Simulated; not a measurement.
**Simulated STM of Ag(511)**

Wanted: filled- and empty-state images of Ag(511).

Method: plane-wave DFT, PBEsol, built-in PAW, in the first sound run; inputs show where later runs differ.

### Step 1. The structure

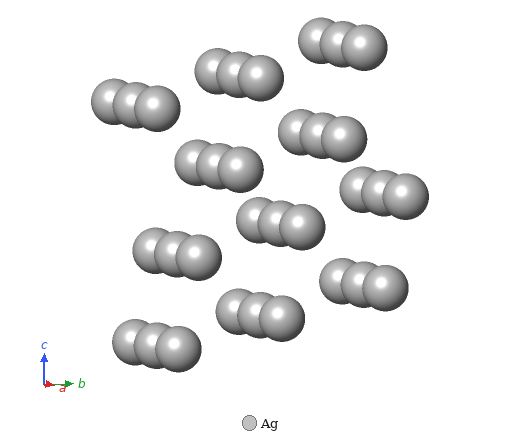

Start, viewed from the side, with the c axis up; silver light grey. 3×1×1 cells are drawn.

The cell holds 11 atoms: 11 Ag. Its edges and angles: a = 2.892 Å, b = 7.652 Å, c = 24.871 Å, α = 90.0°, β = 90.0°, γ = 100.9°. Vacuum lies along c.

### Step 2. Relaxing the slab

The structure is relaxed first, because levels and dipoles at a surface follow the positions of the outer atoms.

File input.yaml:

```yaml
crystal:
  lattice:
    - [2.89206674, 0.0, 0.0]
    - [-1.44603337, 7.51380979, 0.0]
    - [0.0, 0.0, 24.87120867]
  atoms:
    - { symbol: Ag, position: [0.55555556, 0.11111111, 0.3417606323] }
    - { symbol: Ag, position: [0.74074074, 0.48148148, 0.3734085058] }
    - { symbol: Ag, position: [0.92592593, 0.85185185, 0.4050563794] }
    - { symbol: Ag, position: [0.11111111, 0.22222222, 0.4367042529] }
    - { symbol: Ag, position: [0.2962963, 0.59259259, 0.4683521265] }
    - { symbol: Ag, position: [0.48148148, 0.96296296, 0.5] }
    - { symbol: Ag, position: [0.66666667, 0.33333333, 0.5316478735] }
    - { symbol: Ag, position: [0.85185185, 0.7037037, 0.5632957471] }
    - { symbol: Ag, position: [0.03703704, 0.07407407, 0.5949436206] }
    - { symbol: Ag, position: [0.22222222, 0.44444444, 0.6265914942] }
    - { symbol: Ag, position: [0.40740741, 0.81481481, 0.6582393677] }
kpoints:
  mp_grid: { grid: [10, 4, 1] }
hamiltonian:
  xc: pbesol
scf:
  occupations: { method: fermi_dirac, width: 0.1 }
  convergence: { dr2_threshold: 1.0e-08 }
efield:
  axis: 3
  dipole_correction: true
  ramp_position: 0.97
  ramp_width: 0.06
relax:
  f_tol: 0.015
  max_steps: 90
  constraints: [{ sites: [0, 1, 2] }]
output:
  write_potential: true
  write_density: true
  volumetric_format: npy
```

Run with:

```sh
$ dft run input.yaml --threads 4 --pin off --max-ram 6144MiB --backend cpu --events-out ev --progress --plain --runs-dir out
```

Numbers of over 12 decimals in the logs are rounded to 6 here.

The log of the run:

```text
Warning: crystal.symmetry: narrowed to the stabiliser of the k-point mesh — unitary ops 2 → 1; excluded 1 operation that carries a point of the 10×4×1 mesh (shift [0, 0, 0]) off the mesh (the run samples exactly the mesh kpoints.mp_grid names, as under crystal.symmetry.detect: false, and its converged state has the mesh's symmetry, not the crystal's; ε∞, the Born charges and the force constants of a linear response (`dielectric:` by the response, `phonons.method: dfpt`) are averaged over those of the crystal's operations that the state keeps within a tolerance, where `mesh_tensors`, `unaveraged_element` or `gamma_mean_max_change_ev_ang2` stands beside them; [rest of the remark cut]
Engine: dft, x86_64-unknown-linux-gnu
Pseudopotentials: kind: paw
Pseudopotential: Ag, paw, valence charge 19, recommended cutoff 420 eV (normal), Ag.paw
Functional definition: PBEsol
  exchange = pbesol_x
  correlation = pbesol_c
Crystal: 11 atoms, lattice volume = 540.462 Å³
Basis set: ecut = 420 eV, 10591 PW (Γ), exchange–correlation on 40×108×360 points (8 copies of the dense FFT grid, shifted against one another)
Bands: 126, of which v1, the nominal top of the filled ones, is band 105 counted from 1 (104 counted from 0)
Symmetry: 1 space group operations
k-points: 22 of 40 (time reversal used)
Non-local potential: Ag, projectors of the file, l = 0: 3, l = 1: 2, l = 2: 2, l = 3: 1
PAW form: soft (Blöchl's): semilocal exchange-correlation on the pseudo side does not see the compensation charge
PAW frozen core: Ag, regenerated for the run's functional, and the local potential with it (the file was generated under x = pbe(κ = 0.804, μ = 0.219515), c = pbe(β = 0.066725))
PAW one-centre angular grid: Ag, 590 points (default); XC on 64 Gauss nodes
Initial density: superposition of atomic densities (neutral atoms: chi_scale 0, normalization atom), corrected by the library's trained network
Initial wavefunctions: pseudopotential atomic-orbital guess
Functional: x = pbesol(κ = 0.804, μ = 0.123457), c = pbesol(β = 0.046)
SCF iter   1: F=—  HF=-82741.434566 eV  |F-HF|=—  |Δ(HF+E_count)|=         —  Δρ=5.22e-3  dr2=1.39e-1  ethr=1.77e-3  p=0.000 e·Å  D=2.86e-13 V/Å  ΔV_dip=-0.00 eV  dr2_dipole=2.90e-9  V_vac-E_F(+/−)=4.28/4.28 eV  ⟨swp⟩=7.5  Hψ=11542  notcnv=0  defer=118
efield: sawtooth ramp at fractional position 0.9700 (set: `efield.ramp_position`, or a place that a band, a saddle search or an elastic batch's reference lends), width 0.0600; the density the first Hamiltonian is built on has a dipole p = 0.000 e·Å; the dipole correction subtracts the counter field D = 2.86e-13 V/Å, which shifts the + side's vacuum level by -0.00 eV against the − side's; the planar-averaged density in the ramp window peaks in size at 1.9e-6 e/Å³
preconditioner: auto → LDOS  [metal: Δε(μ)=0.025 eV  Ē_g=8.839 eV  σ=0.100 eV  W_gap=0.06  n_scr=98 (ndim 8)  ℏωp=17.6 eV  f_vac=0.600  D(μ)=3.95/eV (n_scr^D=22)  β→1.0]
SCF iter   2: F=—  HF=-82741.481477 eV  |F-HF|=—  |Δ(HF+E_count)|=   4.69e-2  Δρ=7.79e-3  dr2=2.60e-1  ethr=6.64e-5  p=-0.000 e·Å  D=-1.85e-5 V/Å  ΔV_dip=0.00 eV  dr2_dipole=8.53e-7  V_vac-E_F(+/−)=4.33/4.33 eV  ⟨swp⟩=2.5  Hψ=5828  notcnv=0  defer=230
SCF iter   3: F=—  HF=-82741.404792 eV  |F-HF|=—  |Δ(HF+E_count)|=   7.67e-2  Δρ=6.68e-4  dr2=1.93e-3  ethr=6.64e-5  p=0.000 e·Å  D=1.78e-6 V/Å  ΔV_dip=-0.00 eV  dr2_dipole=2.38e-9  V_vac-E_F(+/−)=4.31/4.31 eV  ⟨swp⟩=2.0  Hψ=5084  notcnv=0  defer=230
SCF iter   4: F=—  HF=-82741.403972 eV  |F-HF|=—  |Δ(HF+E_count)|=   8.20e-4  Δρ=1.41e-4  dr2=1.10e-4  ethr=9.26e-7  p=0.000 e·Å  D=1.50e-6 V/Å  ΔV_dip=-0.00 eV  dr2_dipole=8.66e-10  V_vac-E_F(+/−)=4.31/4.31 eV  ⟨swp⟩=3.0  Hψ=5100  notcnv=0  defer=230
SCF iter   5: F=—  HF=-82741.403932 eV  |F-HF|=—  |Δ(HF+E_count)|=   3.95e-5  Δρ=4.26e-5  dr2=8.52e-6  ethr=5.27e-8  p=-0.000 e·Å  D=-6.50e-7 V/Å  ΔV_dip=0.00 eV  dr2_dipole=3.81e-11  V_vac-E_F(+/−)=4.31/4.31 eV  ⟨swp⟩=2.0  Hψ=4804  notcnv=0  defer=230
SCF iter   6: F=—  HF=-82741.403992 eV  |F-HF|=—  |Δ(HF+E_count)|=   5.95e-5  Δρ=1.27e-5  dr2=8.81e-7  ethr=4.07e-9  p=0.000 e·Å  D=2.52e-7 V/Å  ΔV_dip=-0.00 eV  dr2_dipole=3.82e-12  V_vac-E_F(+/−)=4.31/4.31 eV  ⟨swp⟩=3.1  Hψ=5408  notcnv=0  defer=230
SCF iter   7: F=—  HF=-82741.403992 eV  |F-HF|=—  |Δ(HF+E_count)|=   1.87e-7  Δρ=2.90e-6  dr2=7.50e-8  ethr=4.22e-10  p=-0.000 e·Å  D=-1.29e-8 V/Å  ΔV_dip=0.00 eV  dr2_dipole=1.27e-11  V_vac-E_F(+/−)=4.31/4.31 eV  ⟨swp⟩=2.5  Hψ=4295  notcnv=0  defer=230
SCF iter   8: F=—  HF=-82741.403992 eV  |F-HF|=—  |Δ(HF+E_count)|=   7.94e-8  Δρ=1.32e-6  dr2=1.16e-8  ethr=4.78e-12  p=-0.000 e·Å  D=-6.85e-8 V/Å  ΔV_dip=0.00 eV  dr2_dipole=1.35e-12  V_vac-E_F(+/−)=4.31/4.31 eV  ⟨swp⟩=9.0  Hψ=16872  notcnv=0
SCF iter   9: F=-82741.403992 eV  HF=-82741.403992 eV  |F-HF|=2.47e-9  |Δ(HF+E_count)|=   1.31e-8  Δρ=5.08e-7  dr2=1.60e-9  ethr=4.78e-12  p=-0.000 e·Å  D=-2.87e-8 V/Å  ΔV_dip=0.00 eV  dr2_dipole=3.01e-13  V_vac-E_F(+/−)=4.31/4.31 eV  ⟨swp⟩=8.0  Hψ=16139  notcnv=0
SCF 1 converged in 9 iterations: F = -82741.403992 eV  dr2 = 1.60e-9
  greatest PAW one-centre occupation: 1.001 electrons in one spin orbital (limit 2), on the Ag atom at site 6 (counted from 0), in its partial waves of l = 0
relax step   1: F+E_penalty+E_count = -82741.40399212 eV  Δ(F+E_penalty+E_count) = +0.000e0 eV  max|allowed force component| = 4.853e-1 eV/Å  Δτ_max = 0.0000 Å  (9 SCF iters, accepted)
Initial density: handed on by an earlier stage of this run
Initial wavefunctions: those handed on with the density
iter 1 solved again at ethr=3.46e-5 eV; its pass at ethr=3.10e-3 eV (dr2=7.23e-2 eV) is discarded
SCF iter   1: F=—  HF=-82741.507594 eV  |F-HF|=—  |Δ(HF+E_count)|=         —  Δρ=3.50e-3  dr2=7.09e-2  ethr=3.46e-5  p=-0.000 e·Å  D=-3.27e-8 V/Å  ΔV_dip=0.00 eV  dr2_dipole=2.36e-4  V_vac-E_F(+/−)=4.29/4.29 eV  ⟨swp⟩=2.0  Hψ=10591  notcnv=0  defer=231
efield: sawtooth ramp at fractional position 0.9700 (set: `efield.ramp_position`, or a place that a band, a saddle search or an elastic batch's reference lends), width 0.0600; the density the first Hamiltonian is built on has a dipole p = -0.000 e·Å; the dipole correction subtracts the counter field D = -3.27e-8 V/Å, which shifts the + side's vacuum level by +0.00 eV against the − side's; the planar-averaged density in the ramp window peaks in size at 2.0e-7 e/Å³
preconditioner: auto → LDOS  [metal: Δε(μ)=0.077 eV  Ē_g=8.975 eV  σ=0.100 eV  W_gap=0.19  n_scr=98 (ndim 8)  ℏωp=17.6 eV  f_vac=0.606  D(μ)=3.96/eV (n_scr^D=22)  β→1.0]
[...]
SCF iter   7: F=—  HF=-82741.499547 eV  |F-HF|=—  |Δ(HF+E_count)|=   2.90e-6  Δρ=8.22e-6  dr2=3.40e-7  ethr=1.01e-9  p=-0.006 e·Å  D=-2.08e-3 V/Å  ΔV_dip=0.05 eV  dr2_dipole=1.77e-10  V_vac-E_F(+/−)=4.32/4.27 eV  ⟨swp⟩=2.0  Hψ=4044  notcnv=0  defer=229
SCF iter   8: F=—  HF=-82741.499547 eV  |F-HF|=—  |Δ(HF+E_count)|=   2.59e-8  Δρ=2.58e-6  dr2=3.71e-8  ethr=1.63e-10  p=-0.006 e·Å  D=-2.08e-3 V/Å  ΔV_dip=0.05 eV  dr2_dipole=3.74e-13  V_vac-E_F(+/−)=4.32/4.27 eV  ⟨swp⟩=2.0  Hψ=4216  notcnv=0  defer=229
SCF iter   9: F=-82741.499547 eV  HF=-82741.499547 eV  |F-HF|=8.59e-10  |Δ(HF+E_count)|=   5.26e-8  Δρ=1.08e-6  dr2=6.40e-9  ethr=4.78e-12  p=-0.006 e·Å  D=-2.09e-3 V/Å  ΔV_dip=0.05 eV  dr2_dipole=1.36e-10  V_vac-E_F(+/−)=4.32/4.27 eV  ⟨swp⟩=9.0  Hψ=17453  notcnv=0
SCF 3 converged in 9 iterations: F = -82741.499547 eV  dr2 = 6.40e-9
relax step   3: F+E_penalty+E_count = -82741.49954666 eV  Δ(F+E_penalty+E_count) = -1.578e-2 eV  max|allowed force component| = 5.653e-2 eV/Å  Δτ_max = 0.1197 Å  (9 SCF iters, accepted)
SCF iter   1: F=—  HF=-82741.502228 eV  |F-HF|=—  |Δ(HF+E_count)|=         —  Δρ=8.74e-4  dr2=4.03e-3  ethr=2.08e-5  p=-0.006 e·Å  D=-2.09e-3 V/Å  ΔV_dip=0.05 eV  dr2_dipole=4.86e-5  V_vac-E_F(+/−)=4.32/4.27 eV  ⟨swp⟩=3.1  Hψ=5486  notcnv=0  defer=237
efield: sawtooth ramp at fractional position 0.9700 (set: `efield.ramp_position`, or a place that a band, a saddle search or an elastic batch's reference lends), width 0.0600; the density the first Hamiltonian is built on has a dipole p = -0.006 e·Å; the dipole correction subtracts the counter field D = -2.09e-3 V/Å, which shifts the + side's vacuum level by +0.05 eV against the − side's; the planar-averaged density in the ramp window peaks in size at 4.9e-7 e/Å³
preconditioner: auto → LDOS  [metal: Δε(μ)=0.027 eV  Ē_g=9.039 eV  σ=0.100 eV  W_gap=0.07  n_scr=98 (ndim 8)  ℏωp=17.6 eV  f_vac=0.609  D(μ)=3.94/eV (n_scr^D=22)  β→1.0]
SCF iter   2: F=—  HF=-82741.501526 eV  |F-HF|=—  |Δ(HF+E_count)|=   7.02e-4  Δρ=6.91e-4  dr2=4.30e-3  ethr=1.93e-6  p=-0.006 e·Å  D=-1.85e-3 V/Å  ΔV_dip=0.05 eV  dr2_dipole=7.15e-4  V_vac-E_F(+/−)=4.32/4.27 eV  ⟨swp⟩=3.1  Hψ=6576  notcnv=0  defer=237
SCF iter   3: F=—  HF=-82741.500597 eV  |F-HF|=—  |Δ(HF+E_count)|=   9.29e-4  Δρ=1.26e-4  dr2=2.15e-4  ethr=1.93e-6  p=-0.007 e·Å  D=-2.19e-3 V/Å  ΔV_dip=0.05 eV  dr2_dipole=6.32e-5  V_vac-E_F(+/−)=4.32/4.27 eV  ⟨swp⟩=2.4  Hψ=4213  notcnv=0  defer=237
SCF iter   4: F=—  HF=-82741.500596 eV  |F-HF|=—  |Δ(HF+E_count)|=   3.87e-7  Δρ=1.46e-4  dr2=1.16e-4  ethr=1.03e-7  p=-0.007 e·Å  D=-2.22e-3 V/Å  ΔV_dip=0.06 eV  dr2_dipole=8.46e-6  V_vac-E_F(+/−)=4.32/4.27 eV  ⟨swp⟩=2.1  Hψ=4721  notcnv=0  defer=237
SCF iter   5: F=—  HF=-82741.500563 eV  |F-HF|=—  |Δ(HF+E_count)|=   3.33e-5  Δρ=2.51e-5  dr2=6.10e-6  ethr=5.54e-8  p=-0.007 e·Å  D=-2.31e-3 V/Å  ΔV_dip=0.06 eV  dr2_dipole=1.56e-6  V_vac-E_F(+/−)=4.32/4.27 eV  ⟨swp⟩=2.0  Hψ=4725  notcnv=0  defer=237
SCF iter   6: F=—  HF=-82741.500610 eV  |F-HF|=—  |Δ(HF+E_count)|=   4.70e-5  Δρ=3.05e-6  dr2=1.31e-7  ethr=2.92e-9  p=-0.007 e·Å  D=-2.33e-3 V/Å  ΔV_dip=0.06 eV  dr2_dipole=3.34e-8  V_vac-E_F(+/−)=4.32/4.27 eV  ⟨swp⟩=2.0  Hψ=4203  notcnv=0  defer=237
SCF iter   7: F=—  HF=-82741.500610 eV  |F-HF|=—  |Δ(HF+E_count)|=   4.81e-8  Δρ=1.07e-6  dr2=1.39e-8  ethr=6.27e-11  p=-0.007 e·Å  D=-2.33e-3 V/Å  ΔV_dip=0.06 eV  dr2_dipole=2.85e-9  V_vac-E_F(+/−)=4.32/4.27 eV  ⟨swp⟩=2.0  Hψ=4191  notcnv=0  defer=237
SCF iter   8: F=-82741.500610 eV  HF=-82741.500610 eV  |F-HF|=2.98e-9  |Δ(HF+E_count)|=   1.97e-8  Δρ=4.72e-7  dr2=1.46e-9  ethr=4.78e-12  p=-0.007 e·Å  D=-2.33e-3 V/Å  ΔV_dip=0.06 eV  dr2_dipole=9.35e-13  V_vac-E_F(+/−)=4.32/4.27 eV  ⟨swp⟩=8.1  Hψ=16144  notcnv=0
SCF 4 converged in 8 iterations: F = -82741.500610 eV  dr2 = 1.46e-9
relax step   4: F+E_penalty+E_count = -82741.50061028 eV  Δ(F+E_penalty+E_count) = -1.064e-3 eV  max|allowed force component| = 1.401e-2 eV/Å  Δτ_max = 0.0322 Å  (8 SCF iters, accepted)
NSCF: frozen V_eff on 22 k-points
the band table was solved once a step of the walk had ended and its energy, with any forces and stress, was formed, with the checks that follow a solve (14802 applications of the Hamiltonian). They found nothing against the state; the energy, forces and stress were not computed again (output.eigenvalues in the input reference)
SCF converged after 8 iterations
Free energy (F): -82741.500610 eV
Harris-Foulkes:  -82741.500610 eV  (|F-HF|=2.98e-9)
Internal energy: -82741.375317 eV  (E = F + TS)
E sigma→0 (E₀):  -82741.437964 eV
Entropy (-TS):   -0.125293 eV (-11.390 meV/atom)
Fermi energy:    3.184028 eV
Dipole field:    D = -0.002334 V/Å  (p = -0.006971 e·Å, saw-weighted, corrected)
Work function:   Φ+ = 4.3241 eV   Φ− = 4.2661 eV
Levels:          The Fermi level and band energies are counted from a zero that moves with the ramp; work functions are not
--- Per-component energies (eV) ---
  E_band       = -5508.867457
  E_kinetic    = 5800.194895
  E_local      = -355127.277137  (includes V_loc(G=0)·N_el)
  E_nonlocal   = 911.431867
  E_hartree    = 175003.968930
  E_xc         = -2014.987853
  E_vxc        = -2570.442445  (∫ρ·V_xc dr)
  E_paw        = -42184.291357  (= ΣΔE_a)
  E_vpaw       = -4530.663069  (= ΣTr[D̂ρ^β])
  E_aug_tail   = 0.003249  (compensation charges beyond the density's cutoff)
  E_efield     = 0.000008  (sawtooth field / dipole correction)
  E_vefield    = -0.047524  (∫n·V_field dr)
  E_ewald      = 134866.031951
  E_core_change = 3.550130  (= ΣΔE_core)
  E_smearing   = -0.125293  (= −TS)
  E_closure    = 0.000000  (closes the sum)
  Σ components = -82741.500610   (vs F -82741.500610, Δ=0.00e0)
--- Forces (eV/Å), atoms counted from 1 ---
  atom   1  Ag    -0.00027334    -0.00123212     0.29270204
  atom   2  Ag     0.00095433    -0.00820949     0.01337396
  atom   3  Ag    -0.00083877     0.00925442    -0.29663867
  atom   4  Ag     0.00035577     0.00843120     0.01401412
  atom   5  Ag     0.00057835     0.00244268     0.00745916
  atom   6  Ag     0.00006187    -0.00094959    -0.00742948
  atom   7  Ag    -0.00051726    -0.00246928    -0.00828080
  atom   8  Ag    -0.00019035     0.00401562    -0.00305741
  atom   9  Ag     0.00007372    -0.00555276    -0.01031752
  atom  10  Ag    -0.00008679    -0.00681127    -0.00352026
  atom  11  Ag    -0.00011735     0.00108713     0.00170497
  max |Σ_I F_I| component: 1.01e-5 eV/Å
--- Band table (eV; the first three rows and the last of 22) ---
  k-point 0: bands = [... 101 lower, 0.4341, 0.4985, 0.7197, 1.5237, 1.7590, 2.3401, 3.3547, 3.6007, ... 17 higher]
  k-point 1: bands = [... 101 lower, 0.3373, 0.4155, 0.8030, 1.8613, 1.9856, 2.9226, 3.2576, 4.0784, ... 17 higher]
  k-point 2: bands = [... 101 lower, 0.3440, 0.4107, 1.0626, 1.1656, 3.0232, 3.4005, 3.4809, 4.3927, ... 17 higher]
  k-point 21: bands = [... 101 lower, 3.3257, 3.8718, 4.0607, 4.0960, 4.6161, 5.2069, 5.3760, 6.0661, ... 17 higher]
--- Relaxed structure (4 steps of the walk, 4 accepted, 0 SCFs on fresh bases) ---
  F+E_penalty+E_count = -82741.50061028 eV   max|allowed force component| = 1.401e-2 eV/Å
  atoms:
    - { symbol: Ag, position: [0.555555555, 0.111111, 0.341761] }
    - { symbol: Ag, position: [0.740741, 0.481481, 0.3734085058] }
    - { symbol: Ag, position: [0.925925925, 0.851852, 0.4050563794] }
    - { symbol: Ag, position: [0.111049, 0.221677, 0.433124] }
    - { symbol: Ag, position: [0.296941, 0.593866, 0.464664] }
    - { symbol: Ag, position: [0.484020, 0.967792, 0.497951] }
    - { symbol: Ag, position: [0.666486, 0.332273, 0.527048] }
    - { symbol: Ag, position: [0.852827, 0.705536, 0.556820] }
    - { symbol: Ag, position: [0.042405, 0.084060, 0.592756] }
    - { symbol: Ag, position: [0.225048, 0.449748, 0.618098] }
    - { symbol: Ag, position: [0.408140, 0.815512, 0.646208] }
```

Run time: 91 s. Hardware: 4 threads of INTEL XEON PLATINUM 8581C at 2.10GHz (Emerald Rapids), shared host; peak memory 2.1 GiB; 5.8 min of CPU time.

Step by step:

| step | energy less that of the first step (eV) | largest force component (eV/Å) |
| --- | --- | --- |
| 1 | 0.0000 | 0.4853 |
| 2 | -0.0798 | 0.1540 |
| 3 | -0.0956 | 0.0565 |
| 4 | -0.0966 | 0.0140 |

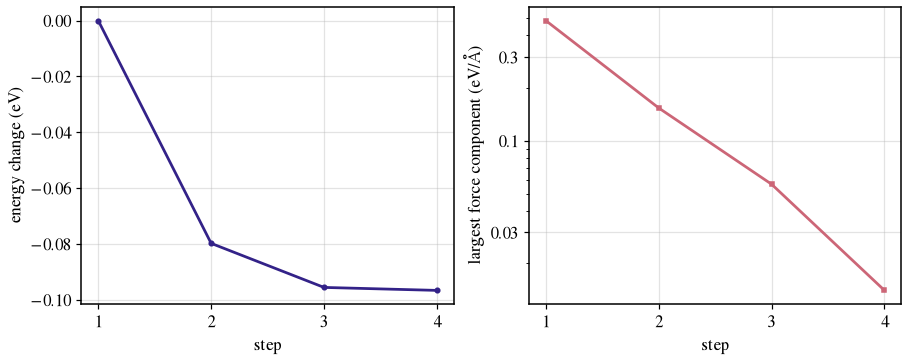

Energy and largest force along the relaxation.

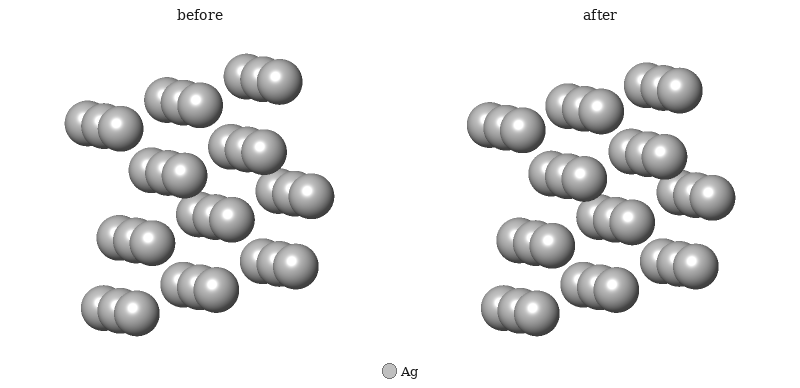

Before and after, at one scale.

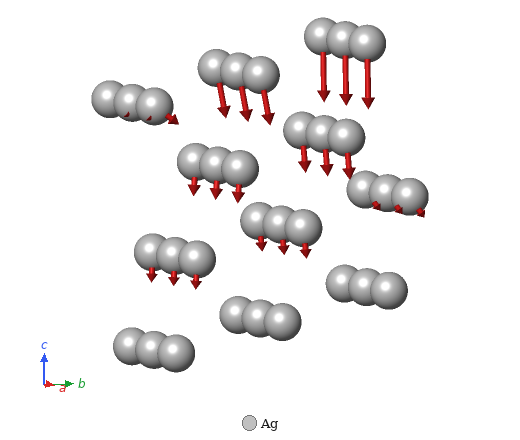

Displacements in the relaxation, exaggerated; the longest in the cell stands for 0.30 Å. 3×1×1 cells are drawn.

The atoms that moved most (Å):

| atom | dx | dy | dz | length |
| --- | --- | --- | --- | --- |
| Ag11 | 0.001 | 0.005 | -0.299 | 0.299 |
| Ag10 | 0.001 | 0.040 | -0.211 | 0.215 |
| Ag8 | 0.000 | 0.014 | -0.161 | 0.162 |
| Ag7 | 0.001 | -0.008 | -0.114 | 0.115 |
| Ag9 | 0.001 | 0.075 | -0.054 | 0.093 |
| Ag5 | 0.000 | 0.010 | -0.092 | 0.092 |
| Ag4 | 0.001 | -0.004 | -0.089 | 0.089 |
| Ag6 | 0.000 | 0.036 | -0.051 | 0.063 |

Numbers from this step:

```
energy at zero smearing        : -82741.4380 eV
work function, upper face      : 4.324 eV
work function, lower face      : 4.266 eV
dipole along the normal        : -0.006971 e·Å
step between the vacuum levels : 0.05805 eV
```

The relaxation took 4 steps and lowered the energy by 0.097 eV; the largest force on the free atoms ends at 0.014 eV/Å.

The work function of the upper face is 4.32 eV.

(Part 1 of 3 ends here.)

[Logs are printed without paths, hosts, clocks, repeated set-up lines and the standing remarks that a program may print on its own settings, such as how far it seeks lower states.]

[Hosts, paths, dates, database ids (printed as entryN), source tags and the programs' standing remarks are cut or masked in the printed files.]
